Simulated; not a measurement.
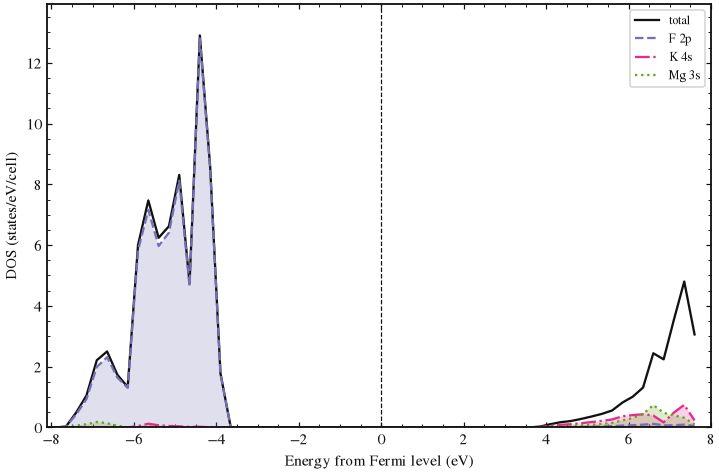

Density of states. Energies are counted from the Fermi level. The partial curves are projected on Löwdin-orthogonalised atomic shells; they sum to less than the total at higher energies, where shells without a projector contribute.

Calculation on KMgF$_{3}$, space group P1, 5 atoms in the cell, a structure borrowed from another compound.

Method: DFT with BLYP, PAW plane waves, no spin polarisation, 5×5×5 k mesh, 420 eV cutoff.

Q: Metal or insulator, going by the density of states?

A: There is a gap; over the k points computed it is 7.74 eV.

Q: Where is the tallest peak in the window, and which states make it?

A: The tallest peak in the window is at −4.4 eV; by projected weight it is F 2p almost alone.

The structure was built from a prototype or by substitution, so it need not be a known phase. The atoms aren't at rest in this cell (largest force 2.2 eV/Å), so the relaxed material can differ. The cell is at 8 GPa in this functional.

Timing: the run behind this (5 atoms in its input) needed 98 s of wall time on 2 threads (processor not recorded). Command: `dft run input.yaml --threads 2 --pin off --max-ram 2560MiB --backend cpu --events-out ev --progress --plain --runs-dir out`. The program was a development build.
